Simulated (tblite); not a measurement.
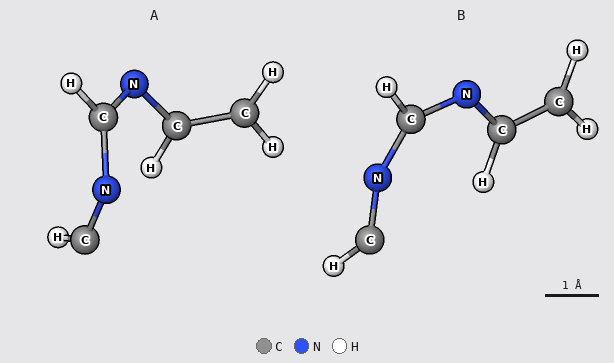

Two geometries of C₄H₅N₂ (multiplicity 2), drawn at one scale. One is the start of a relaxation, the other its converged end. A ball-and-stick model, seen at a tilt.

Computed with tblite, GFN2-xTB geometry optimisation, gas phase. 

> Which of the two is the end point?

Structure B is the relaxed one. The energy falls by 84.2 kJ/mol in 88 geometry steps. The atom that moves furthest after the best rigid fit is an N atom (0.91 Å). By element the largest moves are N 0.91 Å, H 0.85 Å, C 0.43 Å. Some distances before and after: C–N 1.394 → 1.311 Å, C–N 1.423 → 1.354 Å, C–N 1.271 → 1.204 Å, C–H 1.108 → 1.083 Å. Bond angles that change, for instance: C–N–C 128.8° → 157.7°, C–N–C 116.0° → 122.8°, C–C–H 117.1° → 121.5°. Groups turn about C–N by about 150°, C–N by about 120°, C–N by about 60°. Cost: 0.53 s on 1 thread of Arm Neoverse N1, on a shared host.
